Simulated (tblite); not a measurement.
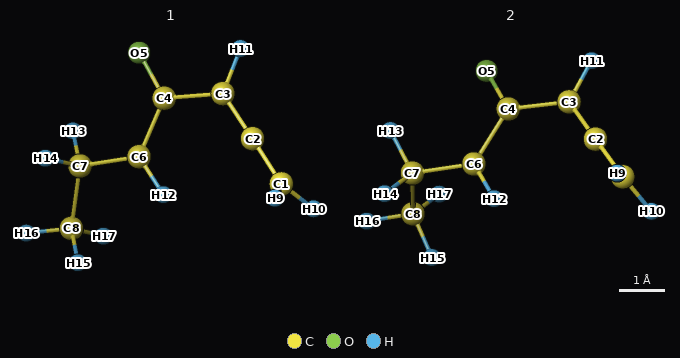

Two geometries of C$_{7}$H$_{9}$O (multiplicity 2), drawn at one scale. One is the start of a relaxation, the other its converged end. The picture is a ball-and-stick view, seen at a tilt.

All numbers below come from GFN2-xTB geometry optimisation, gas phase in tblite. 

> Which geometry has the lower energy?

Structure 1 is the relaxed one. The largest moves after the best rigid fit, 0.99 Å, are those of H13 and H17. By element the largest moves are H 0.99 Å, O 0.66 Å, C 0.42 Å. Some distances before and after: C4–C6 1.485 → 1.425 Å, C1–C2 1.315 → 1.292 Å, C2–C3 1.282 → 1.303 Å, C8–H16 1.107 → 1.087 Å. Bond angles that change, for instance: C6–C7–H13 112.1° → 108.6°, H9–C1–H10 119.1° → 116.4°, C6–C7–C8 111.3° → 113.8°. Among other motions, groups turn about C6–C7 by about 55°. After 144 geometry steps the energy has fallen by 16.5 kJ/mol. Cost: 0.85 s on 1 thread of Arm Neoverse V1, on a shared host.
